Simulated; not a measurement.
# Ba on Cu(110): the work function

The potential energy of an electron, averaged over planes parallel to the surface, for a clean slab of Cu(110) and one with Ba on its upper face (PBE). Zero is each slab's Fermi level.

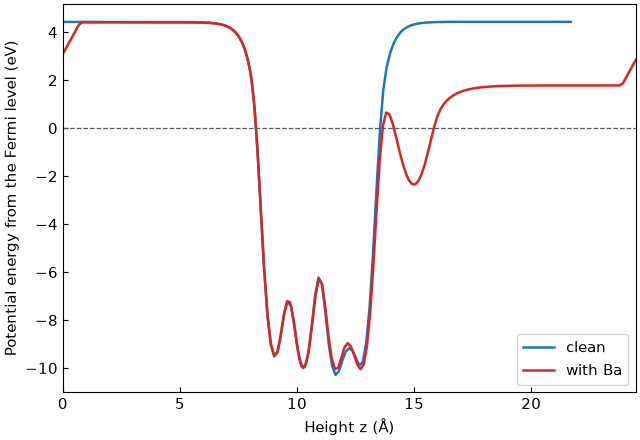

There is one Ba atom to 36.9 Å² of surface. Ba lowers the work function of the covered face from 4.43 to 1.78 eV; the bare lower face of the same slab stays at 4.41 eV. A drop means that the layer carries a dipole with its positive end outwards, of 0.54 e Å for each adsorbate. The slopes at the cell's edges are the counter-step of the dipole correction.

Unless a measurement is named, the values are calculated.

Run times and hardware (PBE, cutoff 420 eV), all on 4 threads of Intel Xeon Platinum 8488C (Sapphire Rapids), shared host:

| run | formula | atoms | k-mesh | wall time |
| --- | --- | --- | --- | --- |
| relaxation of atoms | Cu | 4 | 12×12×1 | 23 s |
| relaxation of atoms and DOS | BaCu16 | 17 | 6×6×1 | 9.1 min |
